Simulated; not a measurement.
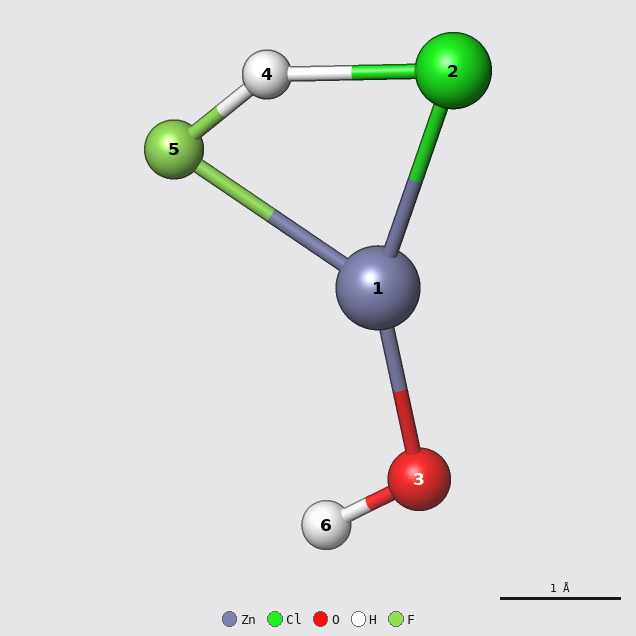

(Drawn from a calculation with the program.)

The atoms are numbered. Geometry: start.

What are the angles Cl2–Zn1–O3, Cl2–Zn1–F5, O3–Zn1–F5, Zn1–Cl2–H4, Zn1–O3–H6, Cl2–H4–F5, Zn1–F5–H4?

| angle | degrees |
| --- | --- |
| Cl2–Zn1–O3 | 151.4 |
| Cl2–Zn1–F5 | 75.7 |
| O3–Zn1–F5 | 132.9 |
| Zn1–Cl2–H4 | 64.4 |
| Zn1–O3–H6 | 112.1 |
| Cl2–H4–F5 | 143.4 |
| Zn1–F5–H4 | 76.5 |

Timing: the PBE0-D4/def2-SVP run behind this (6 atoms in its input) needed 29 s (wall time) on 4 threads of Arm Neoverse V1. The host was shared, and the program was a development build.
